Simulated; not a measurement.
# Neighbours in Ti, shell by shell

Ti in the hexagonal space group P6₃/mmc, a = 2.863 Å and c = 4.534 Å. The picture shows the structure after relaxing cell and atoms with LDA.

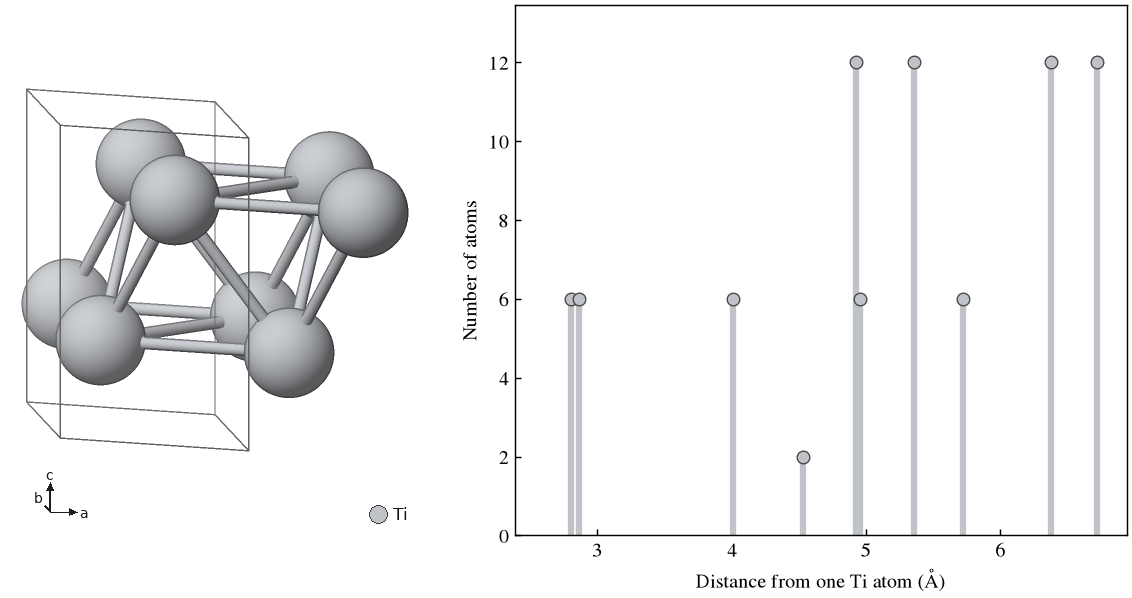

Counting outward from one Ti, the atoms come in shells: 6 Ti at 2.81 Å, 6 Ti at 2.86 Å, 6 Ti at 4.01 Å and 2 Ti at 4.53 Å. These are the distances at which a pair distribution function of the crystal peaks.

| distance (Å) | element | atoms |
| --- | --- | --- |
| 2.806 | Ti | 6 |
| 2.863 | Ti | 6 |
| 4.009 | Ti | 6 |
| 4.534 | Ti | 2 |
| 4.926 | Ti | 12 |
| 4.960 | Ti | 6 |
| 5.362 | Ti | 12 |
| 5.727 | Ti | 6 |
| 6.377 | Ti | 12 |
| 6.720 | Ti | 12 |

Cost of the run (cell relaxation, LDA, Ti, 2 atoms, k-mesh 16×16×10, cutoff 420 eV): 7.1 s of wall time on 8 threads of AMD EPYC 9B45 (Zen 5), shared host.
